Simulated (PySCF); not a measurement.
**HfH4 (SMILES [H][Hf]([H])([H])[H]): CISD/def2-TZVP (core potential)**

What is the energy difference between two shapes of HfH4 at CISD/def2-TZVP (core potential)? Input form: a Python script.

The results are computed with PySCF 2.14.0.

2 further runs of the same task are left out: 2 set aside as unsound or not needed.

## (1) The structure to begin with

HfH4: 5 atoms, total charge 0, spin state singlet. SMILES: `[H][Hf]([H])([H])[H]`. Geometry: a GFN2-xTB relaxation, a rough one for these elements and not checked as a minimum.

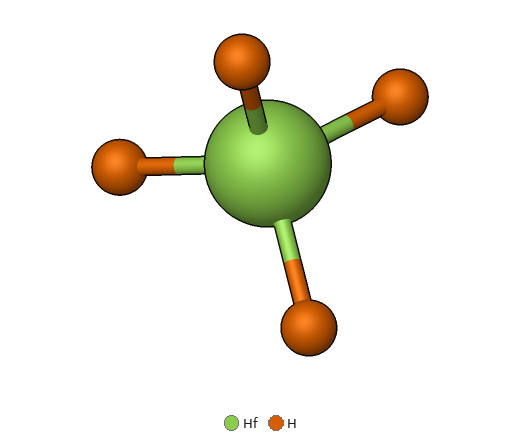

Viewed from a chosen angle; hafnium green, hydrogen orange.

## (2) Energy and forces at CISD/def2-TZVP (core potential)

Input file job.py:

```python
from pyscf import gto, ci

system = gto.M(
    atom=[
    ('Hf', (0.000070, 0.000180, -0.000140)),
    ('H', (0.010430, -0.017760, 1.863600)),
    ('H', (1.753220, 0.010280, -0.631130)),
    ('H', (-0.886000, 1.525370, -0.601880)),
    ('H', (-0.877720, -1.518080, -0.630450)),
],
    ecp={'Hf': 'def2-svp'},
    basis='def2-tzvp',
    charge=0,
    max_memory=1860,
    verbose=3,
)

mf = system.RHF()
mf.max_cycle = 100
mf.kernel()
if not mf.converged:
    mf = mf.newton().run(mf.mo_coeff, mf.mo_occ)

cisd = ci.CISD(mf)
cisd.kernel()
e_final = cisd.e_tot
print('Final energy', e_final)
grad = cisd.nuc_grad_method().kernel()
dip = mf.dip_moment()
pop, q = mf.mulliken_pop()
```

Launch:

```
$ OMP_NUM_THREADS=1 python job.py
```

Standard output:

```text
converged SCF energy = -49.7349011133365
E(RCISD) = -50.01675054144273  E_corr = -0.2818494281062507
Final energy -50.01675054144273
<class 'pyscf.grad.cisd.Gradients'> does not have attributes  state
--------- RCISD gradients for state 0 ----------
         x                y                z
0 Hf     0.0000793876     0.0000081000    -0.0000884132
1 H     0.0000084613    -0.0000346851     0.0028740947
2 H     0.0025845839     0.0000060133    -0.0009318914
3 H    -0.0013506040     0.0023220719    -0.0009097019
4 H    -0.0013218289    -0.0023015001    -0.0009440882
----------------------------------------------
Dipole moment(X, Y, Z, Debye):  0.00118,  0.00147, -0.00180
 ** Mulliken pop  **
pop of  0 Hf 5s          -0.01493
pop of  0 Hf 6s          -0.32618
pop of  0 Hf 7s           1.44460
pop of  0 Hf 8s           0.89790
pop of  0 Hf 9s           0.71711
pop of  0 Hf 10s          0.03694
pop of  0 Hf 5px          0.74504
pop of  0 Hf 5py          0.74505
pop of  0 Hf 5pz          0.74504
pop of  0 Hf 6px          1.00833
pop of  0 Hf 6py          1.00833
pop of  0 Hf 6pz          1.00833
pop of  0 Hf 7px          0.31400
pop of  0 Hf 7py          0.31400
pop of  0 Hf 7pz          0.31398
pop of  0 Hf 8px          0.14574
pop of  0 Hf 8py          0.14588
pop of  0 Hf 8pz          0.14588
pop of  0 Hf 5dxy         0.12491
pop of  0 Hf 5dyz         0.06100
pop of  0 Hf 5dz^2        0.18580
pop of  0 Hf 5dxz         0.06297
pop of  0 Hf 5dx2-y2      0.12298
pop of  0 Hf 6dxy         0.17905
pop of  0 Hf 6dyz         0.08744
pop of  0 Hf 6dz^2        0.26637
pop of  0 Hf 6dxz         0.09025
pop of  0 Hf 6dx2-y2      0.17625
pop of  0 Hf 7dxy         0.03854
pop of  0 Hf 7dyz         0.01883
pop of  0 Hf 7dz^2        0.05735
pop of  0 Hf 7dxz         0.01941
pop of  0 Hf 7dx2-y2      0.03790
pop of  0 Hf 5f-3         0.00000
pop of  0 Hf 5f-2         0.00796
pop of  0 Hf 5f-1         0.00168
pop of  0 Hf 5f+0         0.02023
pop of  0 Hf 5f+1         0.00155
pop of  0 Hf 5f+2         0.00809
pop of  0 Hf 5f+3         0.01812
pop of  1 H 1s            0.22796
pop of  1 H 2s            0.62942
pop of  1 H 3s            0.39175
pop of  1 H 2px           0.00003
pop of  1 H 2py           0.00003
pop of  1 H 2pz           0.00540
pop of  2 H 1s            0.22804
pop of  2 H 2s            0.62947
pop of  2 H 3s            0.39159
pop of  2 H 2px           0.00478
pop of  2 H 2py           0.00003
pop of  2 H 2pz           0.00064
pop of  3 H 1s            0.22799
pop of  3 H 2s            0.62943
pop of  3 H 3s            0.39171
pop of  3 H 2px           0.00124
pop of  3 H 2py           0.00362
pop of  3 H 2pz           0.00059
pop of  4 H 1s            0.22800
pop of  4 H 2s            0.62944
pop of  4 H 3s            0.39167
pop of  4 H 2px           0.00122
pop of  4 H 2py           0.00359
pop of  4 H 2pz           0.00064
 ** Mulliken atomic charges  **
charge of    0Hf =      1.01827
charge of    1H =     -0.25458
charge of    2H =     -0.25455
charge of    3H =     -0.25458
charge of    4H =     -0.25456
```

Wall time 6.3 s (1 thread of Arm Neoverse V1, shared host); peak memory 0.44 GiB.

## (3) The distorted shape at the same level

Input file run.py:

```python
import pyscf.grad
from pyscf import gto, ci

molecule = gto.M(
    atom=[
    ('Hf', (0.031653, 0.029955, -0.014712)),
    ('H', (-0.019126, -0.003392, 1.926110)),
    ('H', (1.775448, 0.060754, -0.581121)),
    ('H', (-0.913817, 1.553709, -0.658498)),
    ('H', (-0.928548, -1.595063, -0.663090)),
],
    verbose=3,
    basis='def2-tzvp',
    charge=0,
    ecp={'Hf': 'def2-svp'},
    max_memory=1860,
)

mf = molecule.RHF()
mf.max_cycle = 100
mf.kernel()
if not mf.converged:
    mf = mf.newton().run(mf.mo_coeff, mf.mo_occ)

cisd = ci.CISD(mf)
cisd.kernel()
energy = cisd.e_tot
print(f'total energy: {energy:.8f} hartree')
grad = cisd.Gradients().kernel()
mf.analyze()
```

Launch:

```
$ OMP_NUM_THREADS=1 python run.py
```

Standard output:

```text
converged SCF energy = -49.7298165486561
E(RCISD) = -50.01035528282225  E_corr = -0.2805387341661965
total energy: -50.01035528 hartree
<class 'pyscf.grad.cisd.Gradients'> does not have attributes  state
--------- RCISD gradients for state 0 ----------
         x                y                z
0 Hf     0.0261181298     0.0137740499    -0.0085528193
1 H    -0.0014049476    -0.0013409728     0.0187183126
2 H    -0.0030299692    -0.0001568515     0.0015771477
3 H    -0.0074552899     0.0089543654    -0.0041347525
4 H    -0.0142279232    -0.0212305910    -0.0076078886
----------------------------------------------
**** MO energy ****
MO #1   energy= -2.96618958780066  occ= 2
MO #2   energy= -1.63313142986548  occ= 2
MO #3   energy= -1.63193427970649  occ= 2
MO #4   energy= -1.6315223408811   occ= 2
MO #5   energy= -0.486074143394844 occ= 2
MO #6   energy= -0.438196312275496 occ= 2
MO #7   energy= -0.427144858985209 occ= 2
MO #8   energy= -0.417898143378655 occ= 2
MO #9   energy= 0.049615759361749  occ= 0
MO #10  energy= 0.0501399188116754 occ= 0
MO #11  energy= 0.0525870620637796 occ= 0
MO #12  energy= 0.0527878309625047 occ= 0
MO #13  energy= 0.0537595753725951 occ= 0
MO #14  energy= 0.106803868100525  occ= 0
MO #15  energy= 0.221916091129013  occ= 0
MO #16  energy= 0.230266619078178  occ= 0
MO #17  energy= 0.235141757177519  occ= 0
MO #18  energy= 0.242912324395305  occ= 0
MO #19  energy= 0.274707678677967  occ= 0
MO #20  energy= 0.275608846640684  occ= 0
MO #21  energy= 0.302882401893603  occ= 0
MO #22  energy= 0.310980884244057  occ= 0
MO #23  energy= 0.315112110458318  occ= 0
MO #24  energy= 0.44839438511147   occ= 0
MO #25  energy= 0.452751289540019  occ= 0
MO #26  energy= 0.462362872803724  occ= 0
MO #27  energy= 0.501033537025473  occ= 0
MO #28  energy= 0.789366119283339  occ= 0
MO #29  energy= 0.799881460241652  occ= 0
MO #30  energy= 0.811216646710298  occ= 0
MO #31  energy= 0.855011256107806  occ= 0
MO #32  energy= 0.856968132808458  occ= 0
MO #33  energy= 0.860385648307151  occ= 0
MO #34  energy= 0.985851445355703  occ= 0
MO #35  energy= 0.988980989592018  occ= 0
MO #36  energy= 0.995753790983331  occ= 0
MO #37  energy= 1.08623397851073   occ= 0
MO #38  energy= 1.08698007105969   occ= 0
MO #39  energy= 1.1436482898311    occ= 0
MO #40  energy= 1.21225891226767   occ= 0
MO #41  energy= 1.22080685125678   occ= 0
MO #42  energy= 1.2343538467005    occ= 0
MO #43  energy= 1.69255523650713   occ= 0
MO #44  energy= 1.83999275976155   occ= 0
MO #45  energy= 1.84967224015684   occ= 0
MO #46  energy= 1.85920989416963   occ= 0
MO #47  energy= 1.88550427773399   occ= 0
MO #48  energy= 1.8944998214956    occ= 0
MO #49  energy= 1.90456083569841   occ= 0
MO #50  energy= 1.93709339581595   occ= 0
MO #51  energy= 1.9434325137779    occ= 0
MO #52  energy= 2.3418391119437    occ= 0
MO #53  energy= 2.37664329971954   occ= 0
MO #54  energy= 2.39105627829957   occ= 0
MO #55  energy= 2.42611859749352   occ= 0
MO #56  energy= 2.91124547587539   occ= 0
MO #57  energy= 2.96495675041365   occ= 0
MO #58  energy= 2.98465291286963   occ= 0
MO #59  energy= 3.01420255100738   occ= 0
MO #60  energy= 35.6910658716743   occ= 0
MO #61  energy= 35.7807086256956   occ= 0
MO #62  energy= 35.8068221531163   occ= 0
MO #63  energy= 79.0543585724457   occ= 0
MO #64  energy= 742.512616340625   occ= 0
 ** Mulliken atomic charges  **
charge of    0Hf =      2.58844
charge of    1H =     -0.63859
charge of    2H =     -0.66648
charge of    3H =     -0.65235
charge of    4H =     -0.63102
Dipole moment(X, Y, Z, Debye):  0.54922,  0.30387, -0.18960
```

Run time: 6.3 s. Hardware: 1 thread of Arm Neoverse V1, shared host; peak memory 0.44 GiB.

## (4) Results

At CISD/def2-TZVP (core potential):

```
                                              quantity         value
                             first shape: total energy  -50.01675 Eh
     first shape: dipole moment (Hartree–Fock density)        0.00 D
      first shape: HOMO energy (Hartree–Fock orbitals)     -11.74 eV
      first shape: LUMO energy (Hartree–Fock orbitals)       1.54 eV
    first shape: HOMO–LUMO gap (Hartree–Fock orbitals)      13.28 eV
                       first shape: correlation energy    -281.8 mEh
                 first shape: largest force on an atom    0.148 eV/Å
                         distorted shape: total energy  -50.01036 Eh
 distorted shape: dipole moment (Hartree–Fock density)        0.66 D
  distorted shape: HOMO energy (Hartree–Fock orbitals)     -11.37 eV
  distorted shape: LUMO energy (Hartree–Fock orbitals)       1.35 eV
distorted shape: HOMO–LUMO gap (Hartree–Fock orbitals)      12.72 eV
                   distorted shape: correlation energy    -280.5 mEh
             distorted shape: largest force on an atom    1.581 eV/Å
                energy change with the atoms displaced      0.174 eV
```

With the atoms displaced the energy rises by 0.17 eV (4.0 kcal/mol). The first shape isn't relaxed at this level, so the change isn't measured from a minimum.
